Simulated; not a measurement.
**A ladder of methods for C2H5InO (SMILES C[C](=O)[InH2])**

The species is C2H5InO (9 atoms), meant as a singlet with charge 0. As SMILES, `C[C](=O)[InH2]`. Geometry: optimised at B3LYP/def2-SVP.

```tsv
atom	x (Å)	y (Å)	z (Å)
C	0.3512	1.2072	-0.8531
C	0.6029	-0.0785	-0.1019
O	1.6969	-0.5986	-0.0456
In	-0.8779	-1.3137	1.0520
H	1.2788	1.5763	-1.3199
H	-0.4211	1.0370	-1.6226
H	-0.0521	1.9633	-0.1578
H	-1.6028	-2.6917	0.2700
H	-0.9758	-1.1015	2.7786
```

Each level gives the dissociation energy of the H5–C1 bond into doublet H and doublet C2H4InO (shapes relaxed at B3LYP/def2-SVP, no zero-point term) (eV). The values are calculated.

```
                            level                    kind  program  value (eV)  CPU time (all runs)
     HF/def2-SVP (core potential)            Hartree–Fock  unnamed        2.96                2.5 s
    PBE/def2-SVP (core potential)                     GGA  unnamed        3.78                5.5 s
 r2SCAN/def2-SVP (core potential)                meta-GGA  unnamed        3.77                 12 s
  B3LYP/def2-SVP (core potential)           global hybrid  unnamed        3.83                6.8 s
wB97M-V/def2-SVP (core potential)  range-separated hybrid  unnamed        3.92                 29 s
```

Spin-orbit coupling, which can split open shells on such heavy atoms by tenths of an eV, is left out. The values span 2.96 to 3.92 eV. Hartree–Fock misses the correlation of the electron pair that is broken and comes out low. Measured bond enthalpies also hold zero-point and thermal terms, a few tenths of an eV less. Times are those of the runs behind each value, whatever else they computed, on shared processors: orders of magnitude only.

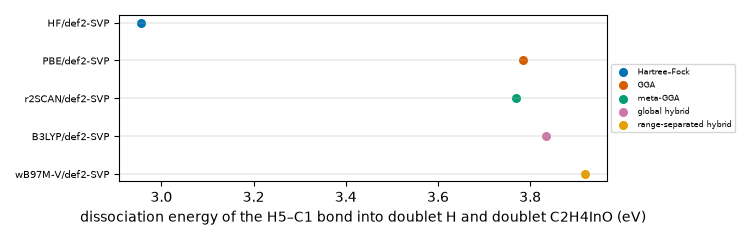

The values of the table, level by level.

Cost: 15 timed runs behind this took 0.04 to 19 s of wall time each (median 1.7 s), on one thread of Arm Neoverse V2. Launch command of the longest: `dft run input.yaml --threads 1 --pin off --max-ram 3480MiB --events-out events.jsonl --progress --plain --runs-dir runs`. The hosts were shared, so the times are rough. The program was a development build.
